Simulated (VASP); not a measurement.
## Geometry relaxation, with input and output: C$_{3}$H$_{7}$ClO (part 1 of 5)

C$_{3}$H$_{7}$ClO (12 atoms in the cell), computed with Kohn-Sham DFT of a periodic cell, PBE with D3(BJ), VASP PAW PBE potentials, recommended, no spin polarisation (VASP 6.6.1).

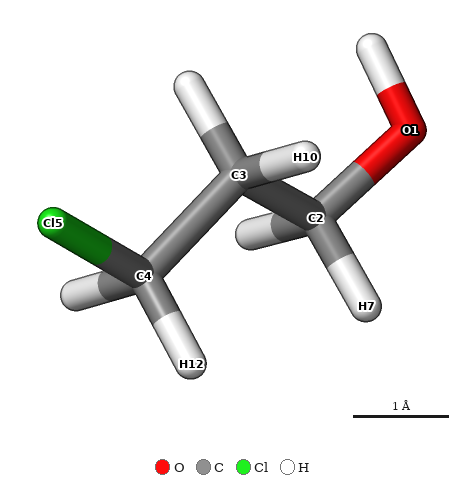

**Figure 1.** The input geometry (stick view of the molecule without its box, seen at a tilt; atoms are numbered from 1 in the order of the input).

### INCAR
```
SYSTEM = H7C3ClO
PREC = Accurate ; ENCUT = 400
EDIFF = 1E-7 ; ISMEAR = 0
SIGMA = 0.01 ; LREAL = .FALSE.
LASPH = .TRUE. ; NELM = 100
ALGO = Normal ; ISIF = 2
LWAVE = .FALSE. ; LCHARG = .FALSE.
GGA = PE ; IVDW = 12
IBRION = 2 ; NSW = 120
EDIFFG = -0.03 ; ISYM = 0
```

### KPOINTS
```
regular mesh
0
G
  1 1 1
  0 0 0
```

### POSCAR
```
H7C3ClO
1.0
   15.1893732381      0.0000000000      0.0000000000
    0.0000000000     15.6893732381      0.0000000000
    0.0000000000      0.0000000000     16.1893732381
O C Cl H
1 3 1 7
Selective dynamics
Direct
    0.5646973735      0.6235944533      0.5528893092  F F F
    0.5552691294      0.5532998357      0.4999714069  T T T
    0.4742737558      0.4991418596      0.5210402174  T T T
    0.4694326487      0.4204812310      0.4666286034  T T T
    0.3734985972      0.3594924869      0.4904510550  T T T
    0.5125103215      0.6583809872      0.5495629452  T T T
    0.6152719980      0.5157937330      0.5079558347  T T T
    0.5516750394      0.5741494129      0.4351641180  T T T
    0.4147082161      0.5372999969      0.5126273346  T T T
    0.4778641769      0.4802657061      0.5858502218  T T T
    0.4648990298      0.4375046511      0.4014753937  T T T
    0.5258997137      0.3788380917      0.4763835600  T T T
```

Hardware: 1 thread of Intel Xeon (Emerald Rapids), 360 GiB of memory available, shared host.

Launched with:
```bash
cat potpaw_PBE.64/O/POTCAR potpaw_PBE.64/C/POTCAR potpaw_PBE.64/Cl/POTCAR potpaw_PBE.64/H/POTCAR > POTCAR
mpirun -np 1 vasp_gam > vasp.out
```

### OSZICAR
```
N       E                     dE             d eps       ncg     rms          rms(c)
DAV:   1     0.247637234483E+03    0.24764E+03   -0.71864E+03    62   0.622E+02
DAV:   2     0.589844784282E+02   -0.18865E+03   -0.18098E+03    84   0.122E+02
DAV:   3    -0.446528418817E+02   -0.10364E+03   -0.95343E+02    60   0.901E+01
DAV:   4    -0.670984995895E+02   -0.22446E+02   -0.22368E+02    60   0.522E+01
DAV:   5    -0.678829831074E+02   -0.78448E+00   -0.78350E+00    53   0.111E+01    0.159E+01
DAV:   6    -0.630067179976E+02    0.48763E+01   -0.89758E+00    53   0.180E+01    0.776E+00
DAV:   7    -0.620624038389E+02    0.94431E+00   -0.29193E+00    53   0.933E+00    0.382E+00
DAV:   8    -0.618925168964E+02    0.16989E+00   -0.33900E-01    53   0.376E+00    0.133E+00
DAV:   9    -0.618674934040E+02    0.25023E-01   -0.37332E-02    68   0.123E+00    0.490E-01
DAV:  10    -0.618606027318E+02    0.68907E-02   -0.99788E-03    53   0.576E-01    0.186E-01
DAV:  11    -0.618615422304E+02   -0.93950E-03   -0.38092E-03    60   0.416E-01    0.101E-01
DAV:  12    -0.618636335472E+02   -0.20913E-02   -0.13880E-03    61   0.202E-01    0.730E-02
DAV:  13    -0.618676043631E+02   -0.39708E-02   -0.22376E-03    53   0.232E-01    0.526E-02
DAV:  14    -0.618727238808E+02   -0.51195E-02   -0.98123E-04    61   0.167E-01    0.265E-02
DAV:  15    -0.618766629507E+02   -0.39391E-02   -0.38281E-04    46   0.907E-02    0.216E-02
DAV:  16    -0.618800952508E+02   -0.34323E-02   -0.36183E-04    68   0.850E-02    0.135E-02
DAV:  17    -0.618818307837E+02   -0.17355E-02   -0.13839E-04    53   0.481E-02    0.756E-03
DAV:  18    -0.618825401248E+02   -0.70934E-03   -0.61453E-05    61   0.343E-02    0.596E-03
DAV:  19    -0.618827871478E+02   -0.24702E-03   -0.11889E-05    68   0.167E-02    0.306E-03
DAV:  20    -0.618829152387E+02   -0.12809E-03   -0.54130E-06    60   0.120E-02    0.165E-03
DAV:  21    -0.618829721494E+02   -0.56911E-04   -0.13768E-06    68   0.467E-03    0.159E-03
DAV:  22    -0.618829885215E+02   -0.16372E-04   -0.27003E-07    52   0.337E-03    0.579E-04
DAV:  23    -0.618830069278E+02   -0.18406E-04   -0.27484E-07    38   0.235E-03    0.388E-04
DAV:  24    -0.618830116537E+02   -0.47260E-05   -0.29244E-08    37   0.974E-04    0.298E-04
DAV:  25    -0.618830157984E+02   -0.41446E-05   -0.64359E-08    30   0.108E-03    0.133E-04
DAV:  26    -0.618830165449E+02   -0.74652E-06   -0.91376E-09    44   0.690E-04    0.970E-05
DAV:  27    -0.618830173867E+02   -0.84175E-06   -0.67103E-09    30   0.560E-04    0.819E-05
DAV:  28    -0.618830175268E+02   -0.14016E-06    0.57535E-09    37   0.339E-04    0.432E-05
DAV:  29    -0.618830177864E+02   -0.25954E-06    0.67660E-09    30   0.402E-04    0.737E-05
DAV:  30    -0.618830178600E+02   -0.73645E-07    0.10416E-08    37   0.230E-04
   1 F= -.62123786E+02 E0= -.62123786E+02  d E =-.621238E+02
       N       E                     dE             d eps       ncg     rms          rms(c)
DAV:   1    -0.618471328230E+02    0.35885E-01   -0.63360E+00    46   0.166E+01    0.794E-01
DAV:   2    -0.618551164078E+02   -0.79836E-02   -0.15033E-01    53   0.240E+00    0.478E-01
DAV:   3    -0.618526615341E+02    0.24549E-02   -0.67839E-03    60   0.577E-01    0.258E-01
DAV:   4    -0.618523099675E+02    0.35157E-03   -0.20673E-03    46   0.293E-01    0.734E-02
DAV:   5    -0.618523792054E+02   -0.69238E-04   -0.38084E-04    53   0.137E-01    0.377E-02
DAV:   6    -0.618523981647E+02   -0.18959E-04   -0.36504E-05    53   0.400E-02    0.212E-02
DAV:   7    -0.618524228664E+02   -0.24702E-04   -0.10083E-05    53   0.204E-02    0.585E-03
DAV:   8    -0.618524347588E+02   -0.11892E-04   -0.52008E-06    68   0.163E-02    0.295E-03
DAV:   9    -0.618524468959E+02   -0.12137E-04   -0.12756E-06    61   0.737E-03    0.241E-03
DAV:  10    -0.618524623221E+02   -0.15426E-04   -0.82200E-07    61   0.453E-03    0.107E-03
DAV:  11    -0.618524785377E+02   -0.16216E-04   -0.20154E-06    53   0.666E-03    0.152E-03
DAV:  12    -0.618524875366E+02   -0.89988E-05   -0.11554E-06    68   0.605E-03    0.102E-03
DAV:  13    -0.618524900611E+02   -0.25246E-05   -0.78807E-08    44   0.179E-03    0.129E-03
DAV:  14    -0.618524919773E+02   -0.19162E-05   -0.91638E-08    38   0.160E-03    0.746E-04
DAV:  15    -0.618524938534E+02   -0.18761E-05   -0.25882E-08    37   0.103E-03    0.258E-04
DAV:  16    -0.618524957170E+02   -0.18635E-05   -0.65938E-08    37   0.135E-03    0.369E-04
DAV:  17    -0.618524962329E+02   -0.51596E-06   -0.57536E-09    44   0.672E-04    0.245E-04
DAV:  18    -0.618524968423E+02   -0.60934E-06   -0.81078E-09    30   0.713E-04    0.102E-04
DAV:  19    -0.618524971343E+02   -0.29206E-06    0.35820E-09    37   0.445E-04    0.744E-05
DAV:  20    -0.618524973069E+02   -0.17257E-06    0.77262E-09    37   0.251E-04    0.317E-05
DAV:  21    -0.618524974804E+02   -0.17349E-06    0.95783E-09    30   0.224E-04    0.116E-05
DAV:  22    -0.618524975121E+02   -0.31694E-07    0.10908E-08    44   0.102E-04
   2 F= -.62092909E+02 E0= -.62092909E+02  d E =0.308774E-01
       N       E                     dE             d eps       ncg     rms          rms(c)
DAV:   1    -0.618945192280E+02   -0.42022E-01   -0.26183E+00    46   0.107E+01    0.500E-01
DAV:   2    -0.618981850947E+02   -0.36659E-02   -0.63088E-02    53   0.156E+00    0.313E-01
DAV:   3    -0.618971111416E+02    0.10740E-02   -0.28265E-03    60   0.370E-01    0.173E-01
DAV:   4    -0.618969602202E+02    0.15092E-03   -0.96521E-04    46   0.195E-01    0.495E-02
DAV:   5    -0.618969888918E+02   -0.28672E-04   -0.17353E-04    60   0.968E-02    0.257E-02
DAV:   6    -0.618969952971E+02   -0.64054E-05   -0.16494E-05    46   0.270E-02    0.143E-02
DAV:   7    -0.618970034097E+02   -0.81126E-05   -0.52080E-06    53   0.144E-02    0.544E-03
DAV:   8    -0.618970090627E+02   -0.56530E-05   -0.16854E-06    61   0.101E-02    0.193E-03
DAV:   9    -0.618970161817E+02   -0.71191E-05   -0.69597E-07    53   0.588E-03    0.139E-03
DAV:  10    -0.618970236457E+02   -0.74640E-05   -0.15018E-07    52   0.269E-03    0.694E-04
DAV:  11    -0.618970340981E+02   -0.10452E-04   -0.50481E-07    45   0.382E-03    0.662E-04
DAV:  12    -0.618970427317E+02   -0.86336E-05   -0.35555E-07    45   0.300E-03    0.457E-04
DAV:  13    -0.618970451099E+02   -0.23782E-05   -0.27105E-08    44   0.110E-03    0.536E-04
DAV:  14    -0.618970479201E+02   -0.28102E-05   -0.32735E-08    30   0.962E-04    0.203E-04
DAV:  15    -0.618970504710E+02   -0.25509E-05   -0.51641E-08    37   0.110E-03    0.163E-04
DAV:  16    -0.618970514344E+02   -0.96335E-06   -0.15096E-08    37   0.695E-04    0.103E-04
DAV:  17    -0.618970520299E+02   -0.59555E-06   -0.96350E-09    37   0.464E-04    0.497E-05
DAV:  18    -0.618970524793E+02   -0.44935E-06   -0.16673E-09    30   0.429E-04    0.441E-05
DAV:  19    -0.618970526393E+02   -0.16004E-06    0.47791E-09    37   0.290E-04    0.144E-05
DAV:  20    -0.618970527525E+02   -0.11321E-06    0.84741E-09    30   0.233E-04    0.213E-05
DAV:  21    -0.618970527826E+02   -0.30080E-07    0.10583E-08    37   0.135E-04
   3 F= -.62137692E+02 E0= -.62137692E+02  d E =-.139057E-01
       N       E                     dE             d eps       ncg     rms          rms(c)
DAV:   1    -0.619002605943E+02   -0.32078E-02   -0.73231E-01    46   0.551E+00    0.414E-01
DAV:   2    -0.619012590684E+02   -0.99847E-03   -0.18112E-02    53   0.848E-01    0.161E-01
DAV:   3    -0.619010469403E+02    0.21213E-03   -0.10465E-03    53   0.224E-01    0.900E-02
DAV:   4    -0.619010615129E+02   -0.14573E-04   -0.28128E-04    46   0.107E-01    0.328E-02
DAV:   5    -0.619010703698E+02   -0.88569E-05   -0.27518E-05    61   0.415E-02    0.173E-02
DAV:   6    -0.619010739178E+02   -0.35480E-05   -0.42568E-06    60   0.135E-02    0.955E-03
DAV:   7    -0.619010827197E+02   -0.88019E-05   -0.20809E-06    61   0.780E-03    0.389E-03
DAV:   8    -0.619010903812E+02   -0.76615E-05   -0.58971E-07    68   0.467E-03    0.109E-03
DAV:   9    -0.619011007543E+02   -0.10373E-04   -0.42640E-07    45   0.357E-03    0.901E-04
DAV:  10    -0.619011148493E+02   -0.14095E-04   -0.81869E-07    53   0.311E-03    0.971E-04
DAV:  11    -0.619011207963E+02   -0.59470E-05   -0.19464E-07    52   0.156E-03    0.526E-04
DAV:  12    -0.619011276632E+02   -0.68669E-05   -0.23613E-07    45   0.160E-03    0.337E-04
DAV:  13    -0.619011302095E+02   -0.25463E-05   -0.29773E-08    37   0.792E-04    0.160E-04
DAV:  14    -0.619011328975E+02   -0.26880E-05   -0.99819E-08    38   0.917E-04    0.918E-05
DAV:  15    -0.619011336875E+02   -0.78996E-06    0.24883E-09    44   0.467E-04    0.483E-05
DAV:  16    -0.619011343356E+02   -0.64809E-06    0.37689E-10    44   0.400E-04    0.423E-05
DAV:  17    -0.619011345405E+02   -0.20488E-06    0.78740E-09    44   0.276E-04    0.157E-05
DAV:  18    -0.619011347580E+02   -0.21748E-06    0.91383E-09    30   0.239E-04    0.245E-05
DAV:  19    -0.619011348165E+02   -0.58539E-07    0.10625E-08    44   0.133E-04
   4 F= -.62141463E+02 E0= -.62141463E+02  d E =-.377121E-02
       N       E                     dE             d eps       ncg     rms          rms(c)
DAV:   1    -0.619013399568E+02   -0.20520E-03   -0.35035E-02    46   0.120E+00    0.909E-02
DAV:   2    -0.619013815720E+02   -0.41615E-04   -0.85492E-04    53   0.185E-01    0.349E-02
DAV:   3    -0.619013728446E+02    0.87274E-05   -0.49757E-05    53   0.485E-02    0.194E-02
DAV:   4    -0.619013763331E+02   -0.34884E-05   -0.13640E-05    53   0.234E-02    0.705E-03
DAV:   5    -0.619013773183E+02   -0.98525E-06   -0.13174E-06    61   0.912E-03    0.381E-03
DAV:   6    -0.619013772974E+02    0.20929E-07   -0.18568E-07    52   0.297E-03
   5 F= -.62141774E+02 E0= -.62141774E+02  d E =-.408191E-02
       N       E                     dE             d eps       ncg     rms          rms(c)
DAV:   1    -0.619042419944E+02   -0.28647E-02   -0.31474E-01    46   0.352E+00    0.240E-01
DAV:   2    -0.619047870861E+02   -0.54509E-03   -0.92989E-03    53   0.572E-01    0.120E-01
DAV:   3    -0.619046798807E+02    0.10721E-03   -0.40784E-04    53   0.134E-01    0.776E-02
DAV:   4    -0.619046856760E+02   -0.57953E-05   -0.18767E-04    53   0.827E-02    0.307E-02
DAV:   5    -0.619047015376E+02   -0.15862E-04   -0.26336E-05    53   0.319E-02    0.152E-02
DAV:   6    -0.619047042126E+02   -0.26750E-05   -0.30504E-06    60   0.110E-02    0.102E-02
DAV:   7    -0.619047057495E+02   -0.15368E-05   -0.16881E-06    53   0.809E-03    0.450E-03
DAV:   8    -0.619047071161E+02   -0.13666E-05   -0.61077E-07    53   0.516E-03    0.711E-04
DAV:   9    -0.619047080369E+02   -0.92082E-06   -0.68114E-08    37   0.214E-03    0.362E-04
DAV:  10    -0.619047094136E+02   -0.13767E-05   -0.48927E-08    37   0.129E-03    0.200E-04
DAV:  11    -0.619047107783E+02   -0.13647E-05   -0.37993E-08    37   0.102E-03    0.139E-04
DAV:  12    -0.619047124719E+02   -0.16936E-05   -0.92098E-08    37   0.155E-03    0.135E-04
DAV:  13    -0.619047128931E+02   -0.42123E-06   -0.23246E-08    44   0.865E-04    0.125E-04
DAV:  14    -0.619047134524E+02   -0.55923E-06   -0.14535E-08    37   0.698E-04    0.714E-05
DAV:  15    -0.619047138408E+02   -0.38848E-06   -0.33213E-09    44   0.519E-04    0.686E-05
DAV:  16    -0.619047141174E+02   -0.27657E-06    0.20722E-09    44   0.402E-04    0.413E-05
DAV:  17    -0.619047143513E+02   -0.23392E-06    0.58254E-09    44   0.339E-04    0.540E-05
DAV:  18    -0.619047144474E+02   -0.96076E-07    0.88257E-09    30   0.266E-04
   6 F= -.62144817E+02 E0= -.62144817E+02  d E =-.304334E-02
       N       E                     dE             d eps       ncg     rms          rms(c)
DAV:   1    -0.619048416564E+02   -0.12731E-03   -0.12568E-02    46   0.704E-01    0.484E-02
DAV:   2    -0.619048592878E+02   -0.17631E-04   -0.37144E-04    53   0.114E-01    0.240E-02
DAV:   3    -0.619048549584E+02    0.43294E-05   -0.16254E-05    53   0.267E-02    0.155E-02
DAV:   4    -0.619048573027E+02   -0.23443E-05   -0.74718E-06    53   0.165E-02    0.615E-03
DAV:   5    -0.619048586095E+02   -0.13068E-05   -0.10318E-06    60   0.634E-03    0.301E-03
DAV:   6    -0.619048587774E+02   -0.16787E-06   -0.90444E-08    30   0.221E-03    0.199E-03
DAV:   7    -0.619048588793E+02   -0.10188E-06   -0.58998E-08    37   0.189E-03    0.842E-04
DAV:   8    -0.619048589859E+02   -0.10663E-06   -0.25723E-08    37   0.133E-03    0.225E-04
DAV:   9    -0.619048591098E+02   -0.12396E-06   -0.99650E-09    37   0.108E-03    0.152E-04
DAV:  10    -0.619048591679E+02   -0.58069E-07    0.67387E-09    37   0.531E-04
   7 F= -.62144903E+02 E0= -.62144903E+02  d E =-.312924E-02
       N       E                     dE             d eps       ncg     rms          rms(c)
DAV:   1    -0.619061531755E+02   -0.12941E-02   -0.24365E-01    46   0.305E+00    0.168E-01
DAV:   2    -0.619066011125E+02   -0.44794E-03   -0.68225E-03    53   0.457E-01    0.890E-02
DAV:   3    -0.619065585139E+02    0.42599E-04   -0.17024E-04    60   0.905E-02    0.581E-02
DAV:   4    -0.619065770741E+02   -0.18560E-04   -0.15179E-04    60   0.756E-02    0.128E-02
DAV:   5    -0.619065780779E+02   -0.10038E-05   -0.23996E-05    60   0.306E-02    0.861E-03
DAV:   6    -0.619065782989E+02   -0.22109E-06   -0.27252E-06    60   0.955E-03    0.519E-03
DAV:   7    -0.619065796267E+02   -0.13277E-05   -0.54910E-07    60   0.456E-03    0.167E-03
DAV:   8    -0.619065805400E+02   -0.91332E-06   -0.27877E-07    52   0.406E-03    0.857E-04
DAV:   9    -0.619065816452E+02   -0.11052E-05   -0.13751E-07    37   0.275E-03    0.763E-04
DAV:  10    -0.619065829207E+02   -0.12755E-05   -0.38064E-08    37   0.118E-03    0.350E-04
DAV:  11    -0.619065849641E+02   -0.20435E-05   -0.14770E-07    45   0.161E-03    0.706E-04
DAV:  12    -0.619065855327E+02   -0.56860E-06   -0.47078E-09    44   0.696E-04    0.176E-04
DAV:  13    -0.619065862319E+02   -0.69922E-06   -0.36355E-09    44   0.533E-04    0.245E-04
DAV:  14    -0.619065871283E+02   -0.89638E-06   -0.20267E-08    44   0.705E-04    0.181E-04
DAV:  15    -0.619065875175E+02   -0.38923E-06   -0.72925E-10    44   0.468E-04    0.728E-05
DAV:  16    -0.619065878816E+02   -0.36409E-06    0.45663E-10    44   0.347E-04    0.738E-05
DAV:  17    -0.619065880691E+02   -0.18744E-06    0.73108E-09    44   0.294E-04    0.350E-05
DAV:  18    -0.619065882050E+02   -0.13596E-06    0.83026E-09    44   0.205E-04    0.229E-05
DAV:  19    -0.619065882307E+02   -0.25636E-07    0.10478E-08    44   0.136E-04
   8 F= -.62146513E+02 E0= -.62146513E+02  d E =-.161007E-02
       N       E                     dE             d eps       ncg     rms          rms(c)
DAV:   1    -0.619066205087E+02   -0.32304E-04   -0.46858E-03    46   0.423E-01    0.233E-02
DAV:   2    -0.619066273390E+02   -0.68303E-05   -0.13181E-04    53   0.635E-02    0.123E-02
DAV:   3    -0.619066266302E+02    0.70882E-06   -0.32830E-06    53   0.126E-02    0.811E-03
DAV:   4    -0.619066284594E+02   -0.18293E-05   -0.28996E-06    53   0.105E-02    0.179E-03
DAV:   5    -0.619066284972E+02   -0.37734E-07   -0.45005E-07    60   0.424E-03
   9 F= -.62146537E+02 E0= -.62146537E+02  d E =-.163379E-02
       N       E                     dE             d eps       ncg     rms          rms(c)
DAV:   1    -0.619074995814E+02   -0.87112E-03   -0.13151E-01    46   0.220E+00    0.110E-01
DAV:   2    -0.619077675754E+02   -0.26799E-03   -0.40202E-03    53   0.351E-01    0.694E-02
DAV:   3    -0.619077431663E+02    0.24409E-04   -0.11952E-04    53   0.788E-02    0.464E-02
DAV:   4    -0.619077536493E+02   -0.10483E-04   -0.57078E-05    53   0.460E-02    0.149E-02
DAV:   5    -0.619077599659E+02   -0.63166E-05   -0.10671E-05    60   0.178E-02    0.629E-03
DAV:   6    -0.619077604972E+02   -0.53121E-06   -0.44244E-07    46   0.430E-03    0.416E-03
DAV:   7    -0.619077616138E+02   -0.11167E-05   -0.89356E-07    53   0.613E-03    0.828E-04
DAV:   8    -0.619077621647E+02   -0.55091E-06   -0.15042E-07    52   0.254E-03    0.113E-03
DAV:   9    -0.619077625709E+02   -0.40615E-06   -0.10161E-08    30   0.992E-04    0.487E-04
```

The PBE+D3(BJ) relaxation behind this (12 atoms in its input) took 47 min (wall time) on one MPI rank of Intel Xeon Platinum 8559C (Emerald Rapids). The machine was shared with other jobs.
